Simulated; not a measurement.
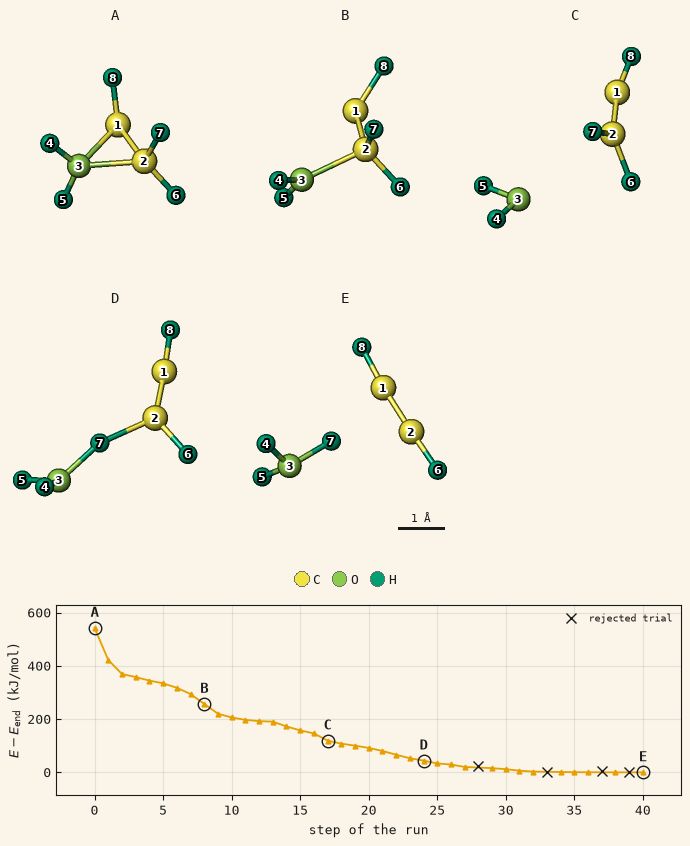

Frames of a relaxation of C2H5O (charge +1), marked on the history of the run. Style: ball-and-stick. Shown at a tilt.

Method: RKS PBE-D4/def2-SVP.

The input:
```yaml
crystal:
  periodic: [false, false, false]
  atoms:
    - {symbol: C, position_ang: [-0.576459, -0.470151, 0.688520]}
    - {symbol: C, position_ang: [0.732953, 0.147030, 0.276872]}
    - {symbol: O, position_ang: [-0.439609, 0.371598, -0.551501]}
    - {symbol: H, position_ang: [-0.558872, -0.136118, -1.369364]}
    - {symbol: H, position_ang: [-0.962684, 1.181673, -0.446274]}
    - {symbol: H, position_ang: [1.026950, 0.883229, 1.014595]}
    - {symbol: H, position_ang: [1.472468, -0.587394, -0.020378]}
    - {symbol: H, position_ang: [-0.623635, -1.507178, 0.474162]}
basis:
  gaussian: {orbitals: def2-SVP}
total_charge: 1
hamiltonian: {xc: pbe, dispersion: d4}
relax: {f_tol: 0.03, max_steps: 250}
```

Launched with:
```bash
dft run in.yaml --threads 2 --pin off --events-out ev --progress --plain --max-ram 4352MiB
```

**Describe the path.**

H7 moves most after the best rigid fit: 1.73 Å. Largest moves by element: H 1.73 Å, C 0.94 Å, O 0.69 Å. Among the contacts that change: C2–O3 1.453 → 2.801 Å, C1–O3 1.505 → 2.830 Å, O3–H7 2.204 → 1.105 Å, C2–H7 1.084 → 1.764 Å. New bonds form: O3–H7 (2.20 → 1.11 Å). Bonds break: C1–O3 (1.50 → 2.83 Å), C2–H7 (1.08 → 1.76 Å), C2–O3 (1.45 → 2.80 Å). Bond angles that change, for instance: C1–C2–H6 109.2° → 178.4°, C2–C1–H8 112.6° → 175.7°, H4–O3–H5 117.5° → 109.9°. Over 36 accepted moves (40 points after the start) the energy falls by 542.8 kJ/mol. The largest force component goes from 5 to 0.0091 eV/Å. The line search rejected the trial steps at points 28, 33, 37, 39 of the run, counted from 0. The forces were under the threshold at step 38 (counted from 0), but the run went on from there. The run took 33 s on 2 threads of Arm Neoverse V1, with other jobs on the host. From step 0 to 8: H8 moves most (1.03 Å), energy −285.6 kJ/mol. From step 8 to 17: H4 moves most (0.86 Å), energy −137.8 kJ/mol. From step 17 to 24: H7 moves most (1.28 Å), energy −75.2 kJ/mol. From step 24 to 40: H8 moves most (1.14 Å), energy −44.2 kJ/mol.
